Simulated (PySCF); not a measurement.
Input

```
{"job": {"kind": "nmr", "xc": "PBE0", "basis": "pcSseg-1"}, "charge": 0, "multiplicity": 1}
C     -2.419986     0.573822     1.359535
C     -1.409904     0.566985     0.237244
O     -0.855706     1.571675    -0.154189
C     -1.121872    -0.760473    -0.341903
C     -0.838320    -0.855102    -1.816262
C      0.223635    -0.908071    -1.073680
Si     2.046100    -0.819120    -0.714862
C      2.283502     0.760712     0.332875
Cl     4.025913     0.976897     0.666045
H     -3.364930     0.169138     1.003209
H     -2.569346     1.586944     1.722019
H     -2.066714    -0.057042     2.172579
H     -1.549676    -1.616415     0.171012
H     -1.334591    -0.850891    -2.754043
H      2.783818    -0.711943    -1.972145
H      2.434031    -1.990132     0.076718
H      1.940049     1.657257    -0.177925
H      1.785239     0.712076     1.298825
```

Launched as:

```sh
OMP_NUM_THREADS=1 python probes_run.py task.json out
```

Geometry: GFN2-xTB.

Theory: PySCF 2.14.0, PBE0/pcSseg-1, SCF density, gas phase, non-relativistic.

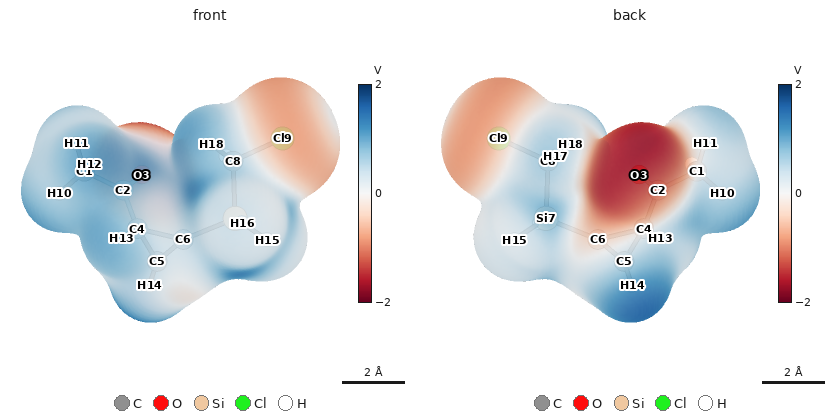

C₆H₉ClOSi (SMILES CC(=O)[C@H]1C=C1[SiH2]CCl). The electrostatic potential painted on the density surface at 0.002 e/bohr³, seen from the front and from behind; red is negative and blue positive.

Where is the surface potential most negative and most positive?

Answer. The most negative region (about −1.7 V, or −39 kcal/mol for a unit charge) lies over O3, the most positive (about +1.5 V, or +35 kcal/mol for a unit charge) over H14. O3 is a likely acceptor of a hydrogen bond.

Cost: the PBE0/pcSseg-1 NMR shielding run behind this (18 atoms in its input) took 87 s of wall time on one thread of Arm Neoverse N1, with a peak memory of 0.94 GiB. The host was shared, so the time is rough.
